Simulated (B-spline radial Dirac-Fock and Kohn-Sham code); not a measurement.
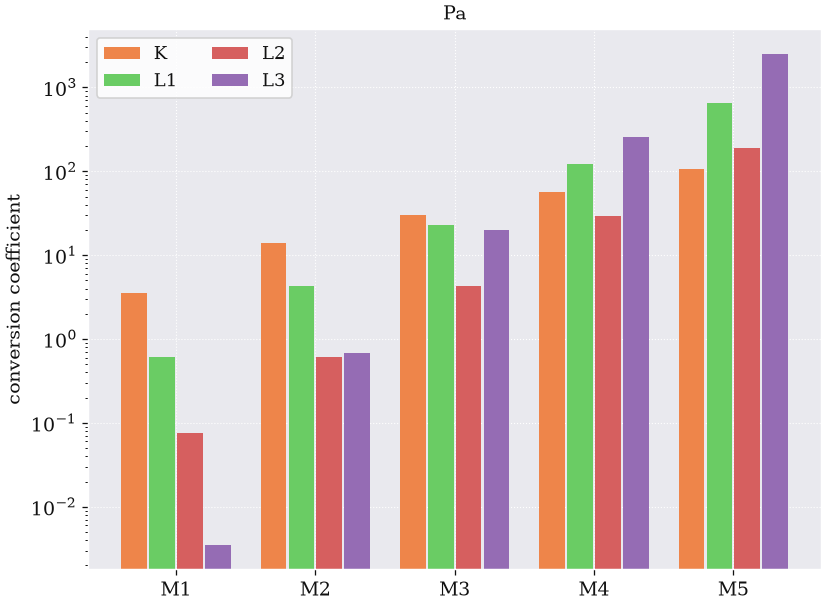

Internal conversion coefficients by shell for magnetic multipoles at a transition energy of 171 keV (K and L shells). It refers to protactinium (Z = 91). Computed with a B-spline radial code: a Dirac–Hartree–Slater potential of the neutral atom, no hole, surface-current nucleus.

The shells shown sum to 4.25 (M1), 19.5 (M2), 77.1 (M3), 463 (M4), 3480 (M5). The largest bar is K for M1, K for M2, K for M3, L3 for M4, L3 for M5.
